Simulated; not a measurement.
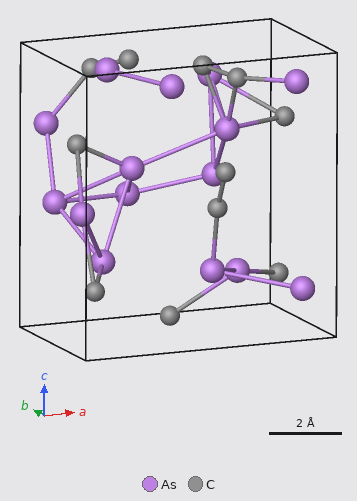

Starting frame of a dynamics run of an amorphous cell of composition As15C11 (26 atoms in the cell). It starts from the last geometry of an earlier run, with fresh velocities. A ball-and-stick model of the simulation cell, seen slightly off an axis. Bonds to atoms that aren't drawn are left out.

Computed with DFT PBE, scalar-relativistic, plane waves, PAW.

The input:
```yaml
crystal:
  lattice:
    - [7.267348, 0.081347, 0.221867]
    - [0.081347, 7.68651, -0.054249]
    - [0.221867, -0.054249, 8.028222]
  atoms:
    - { symbol: As, position: [0.7149615089, 0.7879673646, 0.4987536502] }
    - { symbol: As, position: [0.3995071771, 0.9028768251, 0.4418392055] }
    - { symbol: As, position: [0.0798552993, 0.7881030643, 0.4523295725] }
    - { symbol: As, position: [0.3581327474, 0.0789444635, 0.9201486977] }
    - { symbol: As, position: [0.7452787439, 0.5460384217, 0.1861827659] }
    - { symbol: As, position: [0.8931055883, 0.1181508851, 0.1613073735] }
    - { symbol: As, position: [0.8866975992, 0.1949646921, 0.8803222364] }
    - { symbol: As, position: [0.2044431446, 0.5324629643, 0.2623051791] }
    - { symbol: As, position: [0.0869997909, 0.9502398851, 0.7098204962] }
    - { symbol: As, position: [0.5618759502, 0.2294163949, 0.2388593847] }
    - { symbol: As, position: [0.0601394633, 0.2972810062, 0.4699554202] }
    - { symbol: As, position: [0.3364656744, 0.5957235726, 0.5729652388] }
    - { symbol: As, position: [0.6968294021, 0.7893112119, 0.8512222302] }
    - { symbol: As, position: [0.6983236044, 0.5304078938, 0.6898796267] }
    - { symbol: As, position: [0.1670406593, 0.3367610564, 0.9639898358] }
    - { symbol: C, position: [0.1014242637, 0.5390702223, 0.6830347778] }
    - { symbol: C, position: [0.3460799935, 0.6867305313, 0.9444410359] }
    - { symbol: C, position: [0.5562538288, 0.1338509526, 0.4705268855] }
    - { symbol: C, position: [0.5580799457, 0.023454662, 0.609172865] }
    - { symbol: C, position: [0.7001092857, 0.3868936097, 0.886566393] }
    - { symbol: C, position: [0.9598039806, 0.7363321817, 0.1374465144] }
    - { symbol: C, position: [0.5066401898, 0.6593549645, 0.0331318057] }
    - { symbol: C, position: [0.9662358114, 0.6773235254, 0.6939291232] }
    - { symbol: C, position: [0.6056329853, 0.5480875804, 0.9184724482] }
    - { symbol: C, position: [0.2418058403, 0.8554309361, 0.9023208164] }
    - { symbol: C, position: [0.0994794443, 0.2544262545, 0.199703821] }
  symmetry: { detect: false }
basis:
  ecutwfc: 420
  xc_grid: 1
kpoints:
  mp_grid: { grid: [1, 1, 1], shift: [0.25, 0.25, 0.25] }
hamiltonian:
  xc: pbe
scf:
  occupations: { method: fermi_dirac, width: 0.2482 }
  lower_state_search: "off"
  convergence: { dr2_threshold: 1.0e-05 }
output:
  forces: true
  stress: true
md:
  timestep: 2.0
  n_steps: 45
  ensemble: nvt_langevin
  friction: 0.03
  temperature: 2880.0
  initial_velocities: maxwell_boltzmann
  seed: 36079
```

Run as
```bash
dft run input.yaml --threads 2 --pin off --max-ram 5120MiB --backend cpu --events-out ev --progress --plain --runs-dir out
```

Q: What does the trajectory do?

A: Over the second half the temperature averages 2878 K (spread ±216 K). The potential energy still changes at the end, so equilibrium isn't shown. The potential energy in the second half lies on average 170 meV per atom below the first frame. The mean pressure there is 6.5 GPa. Root-mean-square distances from the starting positions over the second half, with the common drift of all atoms taken out: C 0.88 Å, As 0.40 Å. The run lasts only 90 fs, too short to tell vibration from diffusion. Bond changes: 8 As–C bonds break between 32 fs and 88 fs; 6 As–C bonds form between 62 fs and 86 fs; one C–C bond forms at about 66 fs; one As–As bond breaks at about 72 fs.

Along the run (each row but the first and the last is the mean over the interval that it begins):

```json
{"time (fs)": "0.0", "potential energy (meV/atom)": "0.0", "T (K)": "2769", "p (GPa)": "6.3"}
{"time (fs)": "8.0", "potential energy (meV/atom)": "-16.2", "T (K)": "2373", "p (GPa)": "6.1"}
{"time (fs)": "16.0", "potential energy (meV/atom)": "-45.3", "T (K)": "2976", "p (GPa)": "9.5"}
{"time (fs)": "24.0", "potential energy (meV/atom)": "-44.5", "T (K)": "2863", "p (GPa)": "12.4"}
{"time (fs)": "32.0", "potential energy (meV/atom)": "-38.4", "T (K)": "2681", "p (GPa)": "13.4"}
{"time (fs)": "40.0", "potential energy (meV/atom)": "-77.8", "T (K)": "3163", "p (GPa)": "7.7"}
{"time (fs)": "48.0", "potential energy (meV/atom)": "-128.1", "T (K)": "3022", "p (GPa)": "5.8"}
{"time (fs)": "56.0", "potential energy (meV/atom)": "-146.9", "T (K)": "2955", "p (GPa)": "5.3"}
{"time (fs)": "64.0", "potential energy (meV/atom)": "-153.0", "T (K)": "2708", "p (GPa)": "5.7"}
{"time (fs)": "72.0", "potential energy (meV/atom)": "-193.4", "T (K)": "2820", "p (GPa)": "8.1"}
{"time (fs)": "80.0", "potential energy (meV/atom)": "-217.0", "T (K)": "2931", "p (GPa)": "7.7"}
{"time (fs)": "88.0", "potential energy (meV/atom)": "-230.3", "T (K)": "2716", "p (GPa)": "6.7"}
```

The paths of the atoms:

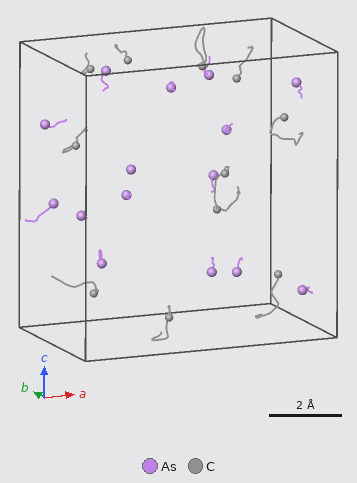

Limits of the set-up: the periodic images lie only 7.3 Å apart, so the values are limited by the cell's size.

The PBE dynamics run behind this (26 atoms in its input) took 6.4 min on 2 threads of Arm Neoverse N1, with a peak memory of 0.77 GiB. The host was shared with other jobs. The program was a development build.
